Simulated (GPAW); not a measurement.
# Property calculation, with input and output: CH₄OSSi

System: CH₄OSSi, SMILES O=C([SiH3])S.
Method: PBE/real-space grid, RKS, scalar-relativistic datasets (GPAW 26.7.0).

The geometry comes from this level: GFN2-xTB.

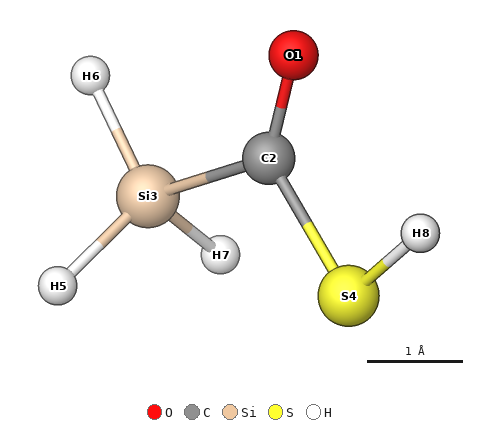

The structure (ball-and-stick view, seen at a tilt; atoms are numbered from 1 in the order of the input). Bond lengths as drawn: C–O 1.20 Å, C–S 1.79 Å, C–Si 1.92 Å, H–S 1.33 Å and H–Si 1.46 Å.

The input (CH4OSSi.py):
```python
import numpy as np
from ase.io import read
from ase.units import Debye
from gpaw import GPAW

system = read("CH4OSSi.xyz")
system.center(vacuum=4.5)

calc = GPAW(mode="fd", h=0.2, xc="PBE", maxiter=100, txt="-")
system.calc = calc

energy = system.get_potential_energy()
print(f"Energy                  {energy:.5f} eV")
forces = system.get_forces()
print("Forces (eV/Ang)")
for symbol, f in zip(system.symbols, forces):
    print(f'{symbol:2} {f[0]:9.4f} {f[1]:9.4f} {f[2]:9.4f}')
dipole = system.get_dipole_moment() / Debye
print(f"Dipole: {np.linalg.norm(dipole):.3f} D")
homo, lumo = calc.get_homo_lumo()
print(f"HOMO: {homo:.3f} eV")
print(f"LUMO: {lumo:.3f} eV")
print(f"Gap                     {lumo - homo:.3f} eV")
```

File CH4OSSi.xyz:
```
8

O     -1.213040    -0.395790     1.335010
C     -0.447000    -0.395980     0.412920
Si     0.513040     1.118710    -0.276650
S     -0.105070    -1.925620    -0.461400
H      0.142150     1.224020    -1.685380
H      0.089380     2.264390     0.517870
H      1.929930     0.801950    -0.119560
H     -0.909390    -2.691690     0.277190
```

Command:
```bash
python3 -u CH4OSSi.py | tee CH4OSSi.out
```

The program's output:
```
__  _  _
 | _ |_)|_||  |
 |__||  | ||/\| - 26.7.0

units:  Angstrom and eV
cores:  1
OpenMP: False

Versions:
  Python: 3.12.14
  ASE:    3.29.0
  Numpy:  2.5.5
  Scipy:  1.18.1
  Libxc:  7.0.0

        _gpaw.cpython-312-aarch64-linux-gnu.so

Input parameters:
  mode=FD(),
  h=0.2,
  maxiter=100,
  xc=XC(name='PBE')

Diagonalizing LCAO Hamiltonian
Converting LCAO to fd mode
          .-----------------------------.
         /|                             |
        / |                             |
       /  |                             |
      /   |                             |
     /    |                             |
    /     |                             |
   /      |                             |
  /       |                             |
 *        |                             |
 |        |      O   H                  |
 |        |       C   Si H              |
 |        |                             |
 |        |     H S  H                  |
 |        |                             |
 |        .-----------------------------.
 |       /                             /
 |      /                             /
 |     /                             /
 |    /                             /
 |   /                             /
 |  /                             /
 | /                             /
 |/                             /
 *-----------------------------*

Atoms  # Å, Bohr magnetons
|   | symbol |        x |        y |        z |    initial magnetic moments |
|---|--------|----------|----------|----------|-----------------------------|
| 0 |      O | 4.500000 | 6.795900 | 7.520390 | ( 0.0000,  0.0000,  0.0000) |
| 1 |      C | 5.266040 | 6.795710 | 6.598300 | ( 0.0000,  0.0000,  0.0000) |
| 2 |     Si | 6.226080 | 8.310400 | 5.908730 | ( 0.0000,  0.0000,  0.0000) |
| 3 |      S | 5.607970 | 5.266070 | 5.723980 | ( 0.0000,  0.0000,  0.0000) |
| 4 |      H | 5.855190 | 8.415710 | 4.500000 | ( 0.0000,  0.0000,  0.0000) |
| 5 |      H | 5.802420 | 9.456080 | 6.703250 | ( 0.0000,  0.0000,  0.0000) |
| 6 |      H | 7.642970 | 7.993640 | 6.065820 | ( 0.0000,  0.0000,  0.0000) |
| 7 |      H | 4.803650 | 4.500000 | 6.462570 | ( 0.0000,  0.0000,  0.0000) |

Unit cell  # Å
| periodic |         x |         y |         z |   lengths |    angles |
|----------|-----------|-----------|-----------|-----------|-----------|
|       no | 12.142970 |  0.000000 |  0.000000 | 12.142970 | 90.000000 |
|       no |  0.000000 | 13.956080 |  0.000000 | 13.956080 | 90.000000 |
|       no |  0.000000 |  0.000000 | 12.020390 | 12.020390 | 90.000000 |

Number of symmetries: 1
Symmetry operations  # r_c * U_cc + t_c -> r_c
|   | kind |            matrix            |
|---|------|------------------------------|
| 0 |  E   |  1, 0, 0,  0, 1, 0,  0, 0, 1 |

BZ-sampling:
  Number of BZ points: 1
  Number of IBZ points: 1

  Monkhorst-Pack size: [1, 1, 1]
  Monkhorst-Pack shift: [0, 0, 0]

K-points  # in reciprocal-cell coordinates
|   |                                coordinates |     weight |
|---|--------------------------------------------|------------|
| 0 | (  0.00000000,   0.00000000,   0.00000000) | 1.00000000 |

Uniform wave function grid shape: (np.int64(59), np.int64(67), np.int64(59))
Spin-components: 1 (collinear spins)
Bands:           19
Projectors:      32
Spin-degeneracy: 2
Datatype:        float64

  Storage: CPU
  Wave functions: 35_450_504 bytes (35_450_504 per core)

Parallelization:
  kpt:    1
  domain: 1
  band:   1

Density:
  Valence electrons: 24.0
  Components: 1
  Grid points: [60 68 60]
  Charge: 0.0  # |e|

Potential:
  Grid points: [60 68 60]

species:
  O:
    name:    Oxygen
    Z:       8.0
    valence: 6
    core:    2
    charge:  0.0  # [|e|]
    file:    O.PBE.gz
    compensation charges:
      type: gauss
      rc: 0.21  # [Å]
      lmax: 2
    cutoffs:
      filter: 1.17  # [Å]
      core: 0.83  # [Å]
    projectors
    | kind |    occ | energy [eV] | rcut [Å] |
    |------|--------|-------------|----------|
    |   2s |  2.000 |     -23.961 |    0.688 |
    |   2p |  4.000 |      -9.029 |    0.598 |
    |    s |        |       3.251 |    0.688 |
    |    p |        |      18.182 |    0.598 |
    |    d |        |       0.000 |    0.619 |

    Using partial waves for O as LCAO basis

  C:
    name:    Carbon
    Z:       6.0
    valence: 4
    core:    2
    charge:  0.0  # [|e|]
    file:    C.PBE.gz
    compensation charges:
      type: gauss
      rc: 0.20  # [Å]
      lmax: 2
    cutoffs:
      filter: 1.14  # [Å]
      core: 1.14  # [Å]
    projectors
    | kind |    occ | energy [eV] | rcut [Å] |
    |------|--------|-------------|----------|
    |   2s |  2.000 |     -13.751 |    0.635 |
    |   2p |  2.000 |      -5.284 |    0.635 |
    |    s |        |      13.461 |    0.635 |
    |    p |        |      21.927 |    0.635 |
    |    d |        |       0.000 |    0.635 |

    Using partial waves for C as LCAO basis

  Si:
    name:    Silicon
    Z:       14.0
    valence: 4
    core:    10
    charge:  0.0  # [|e|]
    file:    Si.PBE.gz
    compensation charges:
      type: gauss
      rc: 0.33  # [Å]
      lmax: 2
    cutoffs:
      filter: 1.86  # [Å]
      core: 2.06  # [Å]
    projectors
    | kind |    occ | energy [eV] | rcut [Å] |
    |------|--------|-------------|----------|
    |   3s |  2.000 |     -10.812 |    1.058 |
    |   3p |  2.000 |      -4.081 |    1.058 |
    |    s |        |      16.399 |    1.058 |
    |    p |        |      23.130 |    1.058 |
    |    d |        |       0.000 |    1.058 |

    Using partial waves for Si as LCAO basis

  S:
    name:    Sulfur
    Z:       16.0
    valence: 6
    core:    10
    charge:  0.0  # [|e|]
    file:    S.PBE.gz
    compensation charges:
      type: gauss
      rc: 0.24  # [Å]
      lmax: 2
    cutoffs:
      filter: 1.77  # [Å]
      core: 1.66  # [Å]
    projectors
    | kind |    occ | energy [eV] | rcut [Å] |
    |------|--------|-------------|----------|
    |   3s |  2.000 |     -17.254 |    0.974 |
    |   3p |  4.000 |      -7.008 |    0.979 |
    |    s |        |       9.957 |    0.974 |
    |    p |        |      20.203 |    0.979 |
    |    d |        |       0.000 |    0.900 |

    Using partial waves for S as LCAO basis

  H:
    name:    Hydrogen
    Z:       1.0
    valence: 1
    core:    0
    charge:  0.0  # [|e|]
    file:    H.PBE.gz
    compensation charges:
      type: gauss
      rc: 0.15  # [Å]
      lmax: 2
    cutoffs:
      filter: 0.85  # [Å]
      core: 0.53  # [Å]
    projectors
    | kind |    occ | energy [eV] | rcut [Å] |
    |------|--------|-------------|----------|
    |   1s |  1.000 |      -6.494 |    0.476 |
    |    s |        |      20.717 |    0.476 |
    |    p |        |       0.000 |    0.476 |

    Using partial waves for H as LCAO basis

Reference energy: -21862.405213  # eV

eigensolver:
  PPCG
  Converge bands: occupied
  niter=2

density mixing:
  MSR1-Mixer
  Pratt-step length: 0.05
  Maximum mixing coefficient: 0.75
  Old densities: 10
  SVD Regularization: 0.005
  Good broyden scale: 1.0
  Trust region scale: 1.0
  Backstep threshold: 4.0
  History deletion threshold: 6.0
  Fourier metric: weight=20.0, sigma=0.015

occupation numbers:
  # Zero width

FastPoissonSolver using
    Stencil: 6*3+1=19 point O(h^6) finite-difference Laplacian
    FFT axes: []
    FST axes: [np.int64(0), np.int64(2), np.int64(1)]

xc functional:
  name: PBE with 2 nearest neighbor stencil
interpolation: tri-quintic # 5. degree polynomial

Initialization done in: 1.828 s

convergence criteria:
- Maximum [total energy] change in last 3 cyles: 0.0005 eV / valence electron
- Maximum integral of absolute [dens]ity change: 0.0001 electrons / valence electron
- Maximum integral of absolute [eigenst]ate change: 4e-08 eV^2 / valence electron
maximum number of iterations: 100

SCF iterations
|iter     |     time |      energy | eigst |  dens |
|---------|----------|-------------|-------|-------|
|iter:   1| 00:00:03 |  -40.912904 | +1.10 |       |
|iter:   2| 00:00:04 |  -40.541119 | -0.02 | -0.71 |
|iter:   3| 00:00:06 |  -38.744989 | -0.02 | -0.75 |
|iter:   4| 00:00:07 |  -38.563765 | -0.23 | -1.16 |
|iter:   5| 00:00:09 |  -38.563727 | -1.49 | -1.76 |
|iter:   6| 00:00:10 |  -38.565742c| -2.08 | -2.04 |
|iter:   7| 00:00:12 |  -38.566146c| -2.95 | -2.50 |
|iter:   8| 00:00:13 |  -38.566193c| -3.69 | -2.98 |
|iter:   9| 00:00:15 |  -38.566198c| -4.49 | -3.51 |
|iter:  10| 00:00:16 |  -38.566199c| -5.22 | -4.00c|
|iter:  11| 00:00:18 |  -38.566200c| -5.97 | -4.68c|
|iter:  12| 00:00:19 |  -38.566200c| -6.60 | -5.08c|
|iter:  13| 00:00:21 |  -38.566200c| -7.29 | -5.49c|
|iter:  14| 00:00:22 |  -38.566200c| -7.70c| -5.78c|

Converged in 14 steps
SCF loop duration: 19.671 s (1.405 s/step)
Energy contributions relative to reference atoms: (reference = -21862.405213)

Energy contributions:
  Kinetic:          51.579241
  Coulomb:         -55.001161
  Zero:              0.921377
  External:          0.000000
  Xc:              -36.065656
  Entropy:           0.000000
  Spinorbit:         0.000000
  ----------------------------
  Free energy:     -38.566200
  Extrapolated:    -38.566200

dipole moment: (0.206081, 0.090581, -0.219711)  # |e|*Ang

Fermi level: -4.268
Eigenvalues  # (at kpt = [0.000, 0.000, 0.000])
| band index |      eig [eV] | occ [0-2] |
|------------|---------------|-----------|
|          0 |       -26.817 |     2.000 |
|        ... |               |           |
|          4 |       -11.360 |     2.000 |
|          5 |       -10.719 |     2.000 |
|          6 |       -10.592 |     2.000 |
|          7 |        -9.291 |     2.000 |
|          8 |        -9.043 |     2.000 |
|          9 |        -9.029 |     2.000 |
|         10 |        -6.762 |     2.000 |
|         11 |        -6.002 |     2.000 |
|         12 |        -2.533 |     0.000 |
|         13 |        -1.303 |     0.000 |
|         14 |        -0.804 |     0.000 |
|         15 |        -0.551 |     0.000 |
|         16 |         0.041 |     0.000 |
|         17 |         0.136 |     0.000 |
|         18 |         0.253 |     0.000 |

Gap: 3.469 eV
Transition (v -> c):
  (s=0, k=0, n=11, [0.00, 0.00, 0.00]) -> (s=0, k=0, n=12, [0.00, 0.00, 0.00])
No difference between direct/indirect transitions
vacuum-level: 0.000  # V
Energy                  -38.56620 eV

Forces  # eV/Ang
|        x |        y |        z |
|----------|----------|----------|
| -0.91049 |  0.42799 |  1.17606 |  # O    0
|  0.36723 | -0.48605 | -0.58422 |  # C    1
| -0.26686 | -0.35324 |  0.20588 |  # Si   2
|  0.70027 | -0.14765 | -0.84316 |  # S    3
| -0.07087 |  0.16247 | -0.58839 |  # H    4
| -0.10732 |  0.56286 |  0.26863 |  # H    5
|  0.61403 | -0.00450 |  0.01015 |  # H    6
| -0.37144 | -0.24389 |  0.37777 |  # H    7

Force computation time: 0.081  # s
Forces (eV/Ang)
O    -0.9105    0.4280    1.1761
C     0.3672   -0.4860   -0.5842
Si   -0.2669   -0.3532    0.2059
S     0.7003   -0.1477   -0.8432
H    -0.0709    0.1625   -0.5884
H    -0.1073    0.5629    0.2686
H     0.6140   -0.0045    0.0101
H    -0.3714   -0.2439    0.3778
Dipole: 1.511 D
HOMO: -6.002 eV
LUMO: -2.533 eV
Gap                     3.469 eV
```

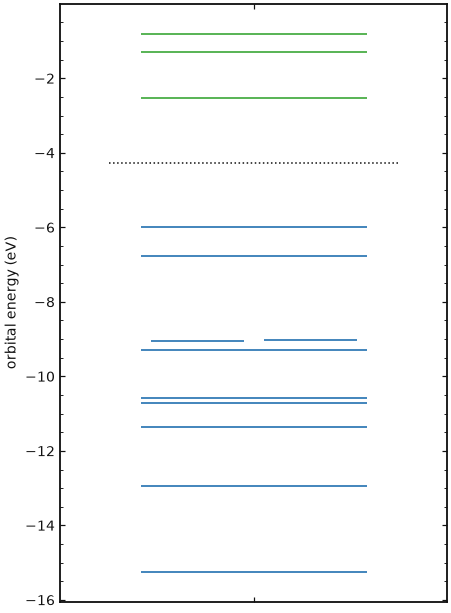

Orbital energies near the frontier; the dotted line parts filled from empty levels, and levels within 0.02 eV of each other stand side by side. Highest filled −6.00 eV, lowest empty −2.53 eV, 3.47 eV apart.

Results in brief:

| quantity | value |
| --- | --- |
| outcome | converged |
| energy relative to the program's reference atoms | −38.5662 eV |
| largest force | 1.548 eV/Å |
| HOMO | −6.00 eV |
| LUMO | −2.53 eV |
| dipole moment | 1.51 D |
| hardware | 1 thread of Arm Neoverse V1, 24 GiB of memory available, shared host |
| wall time | 22 s |
| peak memory | 0.72 GiB |
